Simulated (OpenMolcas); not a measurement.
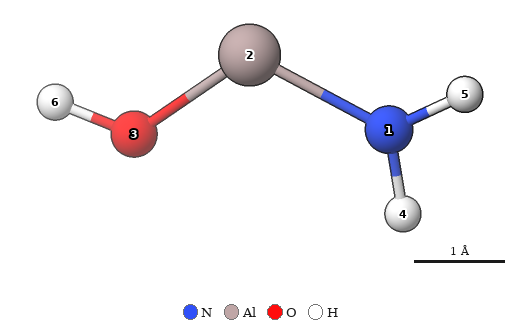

Figure 1. The structure (ball-and-stick view, seen at a tilt; atoms are numbered from 1 in the order of the input). Sticks mark near contacts. Bond lengths as drawn: Al–N 1.77 Å, Al–O 1.71 Å, H–N 1.01 Å and H–O 0.96 Å.

**AlNH3O: excited-state calculation (part 1 of 2)**

System: AlNH3O, multiplicity 2.
Method: CASPT2/ANO-L-VTZP (OpenMolcas 26.06).

Some settings of this run were made unusual or wrong on purpose. The geometry comes from this level: PBE0-D4/def2-TZVP.

The input
```
* AlH3NO CASPT2

&GATEWAY
 COORD = geom.xyz
 BASIS = ANO-L-VTZP
 GROUP = NoSym
 RICD

&SEWARD

&RASSCF
 FILEORB = $CurrDir/step2.RasOrb
 SPIN = 2
 NACTEL = 5 0 0
 INACTIVE = 13
 RAS2 = 4
 CIROOT = 2 2 1
 ORBLISTING = Nothing

&CASPT2
 MULTISTATE = all
 SHIFT = 5
```

File geom.xyz
```
6

N     -0.923900     0.240200    -0.760800
Al     0.595200     0.601300     0.070700
O      1.194100    -0.618500     1.101200
H     -1.434300    -0.623600    -0.657200
H     -1.394700     0.861600    -1.396800
H      2.005700    -0.525100     1.596800
```

Command:
```bash
export MOLCAS_MEM=1860
pymolcas step7.input > step7.log
```

Output
```
--- Start Module: gateway ---

                                              &GATEWAY

                       available to each process: 1.9 GB of memory, 1 thread

++    Symmetry information:
      ---------------------

                    Character Table for C1

                             E
                    a        1  x, y, xy, Rz, z, xz, Ry, yz, Rx, I
--

++    Basis set information:
      ----------------------

      Basis set label: N.ANO-L...4S3P2D1F.

      Electronic valence basis set:
      ------------------
      Associated Effective Charge   7.000000 au
      Associated Actual Charge      7.000000 au
      Nuclear Model: Point charge

      Shell  nPrim  nBasis  Cartesian Spherical Contaminant
         s      14       4        X
         p       9       3        X
         d       4       2                 X
         f       3       1                 X

      Basis set label: AL.ANO-L...5S4P2D1F.

      Electronic valence basis set:
      ------------------
      Associated Effective Charge  13.000000 au
      Associated Actual Charge     13.000000 au
      Nuclear Model: Point charge

      Shell  nPrim  nBasis  Cartesian Spherical Contaminant
         s      17       5        X
         p      12       4        X
         d       5       2                 X
         f       4       1                 X

      Basis set label: O.ANO-L...4S3P2D1F.

      Electronic valence basis set:
      ------------------
      Associated Effective Charge   8.000000 au
      Associated Actual Charge      8.000000 au
      Nuclear Model: Point charge

      Shell  nPrim  nBasis  Cartesian Spherical Contaminant
         s      14       4        X
         p       9       3        X
         d       4       2                 X
         f       3       1                 X

      Basis set label: H.ANO-L...3S2P1D.

      Electronic valence basis set:
      ------------------
      Associated Effective Charge   1.000000 au
      Associated Actual Charge      1.000000 au
      Nuclear Model: Point charge

      Shell  nPrim  nBasis  Cartesian Spherical Contaminant
         s       8       3        X
         p       4       2        X
         d       3       1                 X
--

++    Molecular structure info:
      -------------------------

                    ************************************************
                    **** Cartesian Coordinates / bohr, angstrom ****
                    ************************************************

     Center  Label                x              y              z                     x              y              z
        1      N1              -1.745918       0.453912      -1.437704             -0.923900       0.240200      -0.760800
        2      AL2              1.124765       1.136292       0.133604              0.595200       0.601300       0.070700
        3      O3               2.256522      -1.168796       2.080966              1.194100      -0.618500       1.101200
        4      H4              -2.710434      -1.178433      -1.241928             -1.434300      -0.623600      -0.657200
        5      H5              -2.635601       1.628188      -2.639569             -1.394700       0.861600      -1.396800
        6      H6               3.790224      -0.992295       3.017515              2.005700      -0.525100       1.596800

                    ***************************************
                    *    InterNuclear Distances / bohr    *
                    ***************************************

               1 N1            2 AL2           3 O3            4 H4            5 H5            6 H6
    1 N1       0.000000
    2 AL2      3.342973        0.000000
    3 O3       5.570794        3.222813        0.000000
    4 H4       1.906088        4.686021        5.975983        0.000000
    5 H5       1.901300        4.698170        7.351153        3.136260        0.000000
    6 H6       7.251852        4.466822        1.805690        7.774063        8.953254        0.000000

                    *******************************************
                    *    InterNuclear Distances / angstrom    *
                    *******************************************

               1 N1            2 AL2           3 O3            4 H4            5 H5            6 H6
    1 N1       0.000000
    2 AL2      1.769025        0.000000
    3 O3       2.947937        1.705439        0.000000
    4 H4       1.008658        2.479736        3.162354        0.000000
    5 H5       1.006125        2.486165        3.890062        1.659637        0.000000
    6 H6       3.837515        2.363740        0.955530        4.113857        4.737858        0.000000

                    **************************************
                    *    Valence Bond Angles / degree    *
                    **************************************
                          Atom centers                 Phi
                      4 H4       1 N1       5 H5       110.92
--

            Nuclear Potential Energy             93.73121341 au

--- Stop Module: gateway /rc=_RC_ALL_IS_WELL_ ---
--- Module gateway spent 1 second ---

--- Start Module: seward ---

                                              &SEWARD

                       available to each process: 1.9 GB of memory, 1 thread

               SEWARD will generate:
                  Multipole Moment integrals up to order  2
                  Kinetic Energy integrals
                  Nuclear Attraction integrals (point charge)
                  One-Electron Hamiltonian integrals
                  Velocity integrals
                  Orbital angular momentum around (  0.6737   0.2962   0.2648 )
                  Velocity quadrupole around (  0.6737   0.2962   0.2648 )
                  RI decomposed two-electron repulsion integrals stored Cholesky style
                   - acCD auxiliary basis
                   - CD Threshold:   1.00E-04

                   Integrals are discarded if absolute value <: 1.00E-14
                   Integral cutoff threshold is set to       <: 1.00E-16

            Nuclear Potential Energy             93.73121341 au

      Basis set specifications :
      Symmetry species         a
      Basis functions          136

--- Stop Module: seward /rc=_RC_ALL_IS_WELL_ ---
--- Module seward spent 6 seconds ---

--- Start Module: rasscf ---

                                              &RASSCF

                       available to each process: 1.9 GB of memory, 1 thread

      Header of the ONEINT file:
      --------------------------

      OrdInt status: non-squared

      Cartesian coordinates in angstrom:
      -----------------------------------------------------
      No.  Label        X            Y            Z
      -----------------------------------------------------
       1   N1        -0.92390000   0.24020000  -0.76080000
       2   AL2        0.59520000   0.60130000   0.07070000
       3   O3         1.19410000  -0.61850000   1.10120000
       4   H4        -1.43430000  -0.62360000  -0.65720000
       5   H5        -1.39470000   0.86160000  -1.39680000
       6   H6         2.00570000  -0.52510000   1.59680000
      -----------------------------------------------------
      Nuclear repulsion energy =   93.73121341

++    Wave function specifications:
      -----------------------------

      Number of closed shell electrons          26
      Number of electrons in active shells       5
      Max number of holes in RAS1 space          0
      Max nr of electrons in RAS3 space          0
      Number of inactive orbitals               13
      Number of active orbitals                  4
      Number of secondary orbitals             119
      Spin quantum number                      0.5
      State symmetry                             1
--

++    Orbital specifications:
      -----------------------

      Symmetry species                           1
                                                 a
      Frozen orbitals                            0
      Inactive orbitals                         13
      Active orbitals                            4
      RAS1 orbitals                              0
      RAS2 orbitals                              4
      RAS3 orbitals                              0
      Secondary orbitals                       119
      Deleted orbitals                           0
      Number of basis functions                136
--

++    CI expansion specifications:
      ----------------------------

      Number of CSFs                            20
      Number of determinants                    24
      Number of root(s) required                 2
      Root chosen for geometry opt.              2
      CI roots used                              1     2
      weights                                0.500 0.500
      highest root included in the CI            2
      max. size of the explicit Hamiltonian     20
--

++    Optimization specifications:
      ----------------------------

      RASSCF algorithm: LK RI/DF
      Maximum number of macro iterations       200
      Maximum number of SX iterations          100
      Threshold for RASSCF energy            1.000E-08
      Threshold for max MO rotation          1.000E-01
      Threshold for max BLB element          1.000E-04
      Level shift parameter                  5.000E-01
      Make Quasi-Newton update
--

      The MO-coefficients are taken from the file:
      step2.RasOrb
      Title: RASSCF average (pseudo-natural) orbitals

      Total molecular charge    0.00

      ************************************************************************************************************************
      *                                            Wave function control section                                             *
      ************************************************************************************************************************

                                         RASSCF iterations: Energy and convergence statistics
                                         ----------------------------------------------------

          iter iter root      energy       change     param      element    value   shift minimum  type update hh:mm:ss
 Nr of preliminary CI iterations:   1
        1   1    3    0  -373.04783829    0.00E+00  -1.84E-04   13  27 1 -7.65E-06   0.44   0.00    SX    NO    0:00:01
        2   1    3    0  -373.04783829   -7.62E-10  -1.03E-04   11  16 1 -5.64E-06   0.44   0.00    SX    NO    0:00:01
        3   1    3    0  -373.04783829   -2.67E-10  -5.94E-05   11  16 1 -4.49E-06   0.44   0.00    SX    NO    0:00:01
        4   1    3    0  -373.04783829   -1.08E-10   3.57E-05   11  16 1 -3.31E-06   0.44   0.00    SX    NO    0:00:00
      Convergence after  4 iterations
        5   1    3    0  -373.04783829   -4.59E-11   3.57E-05   11  16 1 -2.35E-06   0.44   0.00    SX    NO    0:00:00

      ************************************************************************************************************************
                                                      Wave function printout:
                       occupation of active orbitals, and spin coupling of open shells (u,d: Spin up or down)
      ************************************************************************************************************************

      Note: transformation to natural orbitals
      has been made, which may change the order of the CSFs.

      printout of CI-coefficients larger than  0.05 for root  1
      energy=    -373.120470
      conf/sym  1111     Coeff  Weight
             1  22u0   0.99745 0.99490

      printout of CI-coefficients larger than  0.05 for root  2
      energy=    -372.975206
      conf/sym  1111     Coeff  Weight
             2  220u   0.99243 0.98492
             5  2uud  -0.07054 0.00498
             7  u220  -0.08003 0.00640

      Natural orbitals and occupation numbers for root  1
      sym 1:   1.997227   1.998703   0.999820   0.004250

      Natural orbitals and occupation numbers for root  2
      sym 1:   1.992334   1.991109   0.022016   0.994542

      ************************************************************************************************************************
      *                                                    Final results                                                     *
      ************************************************************************************************************************

++    Final optimization conditions:
      ------------------------------

      Average CI energy                            -373.04783829
      RASSCF energy for state  2                   -372.97520649
      Super-CI energy                                -0.00000000
      RASSCF energy change                           -0.00000000
      Max change in MO coefficients              -1.981E-05
      Max non-diagonal density matrix element     3.567E-05
      Maximum BLB matrix element                 -2.350E-06
      (orbital pair  11,  16 in symmetry   1)
      Norm of electronic gradient            4.211E-02
--

      Final state energy(ies):
      ------------------------

::    RASSCF root number  1 Total energy:   -373.12047009
::    RASSCF root number  2 Total energy:   -372.97520649
      Von Neumann Entropy (Root   1) =  0.52184

      Mulliken population analysis for root number:  1
      -----------------------------------------------

++    Molecular charges:
      ------------------

      Mulliken charges per centre
      ---------------------------

                N1      AL2     O3      H4      H5      H6
      Total    7.6794 12.8402  8.6593  0.6373  0.6202  0.5636

      N-E     -0.6794  0.1598 -0.6593  0.3627  0.3798  0.4364

      Total electronic charge=   31.000000

      Total            charge=   -0.000000
--

      Expectation values of various properties for root number:  1
      -----------------------------------------------------------

++    Molecular properties:
      ---------------------

      Charge (e):
                      =   -0.0000
      Dipole Moment (debye):
      Origin of the operator (angstrom)=    0.3565    0.1567    0.1401
                   X=  1.9624E-01               Y=  8.1365E-01               Z= -2.8830E-01           Total=  8.8525E-01
      Quadrupole Moment (debye*angstrom):
      Origin of the operator (angstrom)=    0.3565    0.1567    0.1401
                  XX= -2.0679E+01              XY= -2.9707E-02              XZ=  2.8242E+00              YY= -2.6269E+01
                  YZ=  7.0136E-01              ZZ= -2.3340E+01
      In traceless form (debye*angstrom)
                  XX=  4.1259E+00              XY= -4.4560E-02              XZ=  4.2363E+00              YY= -4.2594E+00
                  YZ=  1.0520E+00              ZZ=  1.3353E-01
--
```

Run time: the OpenMolcas run behind this (6 atoms in its input) took 29 s of wall time on one thread of AMD EPYC 7R43 (Zen 3). The host was shared, so the time is rough.
